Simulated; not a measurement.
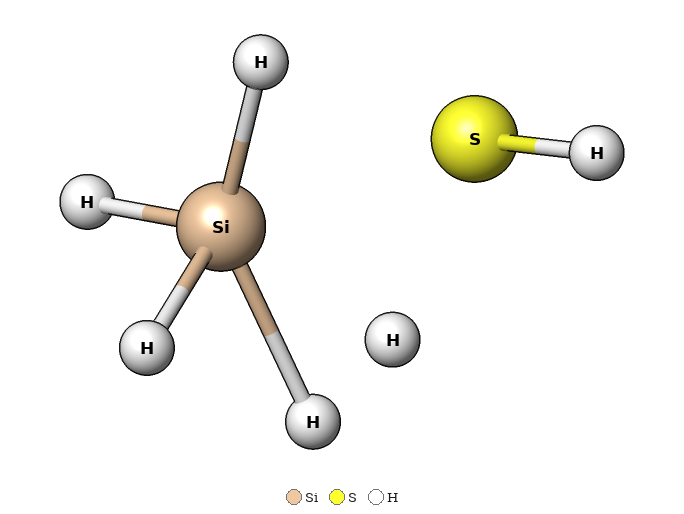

Sticks follow a distance rule. Harmonic vibrations computed with RKS PBE0-D4/def2-TZVP at a stationary point of the same level.

**Minimum or transition state?**

A first-order saddle point: one imaginary frequency, 1280i cm⁻¹.

**List the wavenumbers.**

18 modes: 1280i, 186, 322, 368, 539, 705, 755, 877, 906, 1008, 1094, 1182, 1476, 1852, 2134, 2185, 2277, 2712 cm⁻¹.

The PBE0-D4/def2-TZVP vibrational analysis behind this (8 atoms in its input) took 46 s of wall time on 2 threads of Arm Neoverse V2. The host was shared, so the time is rough. The program was a development build.
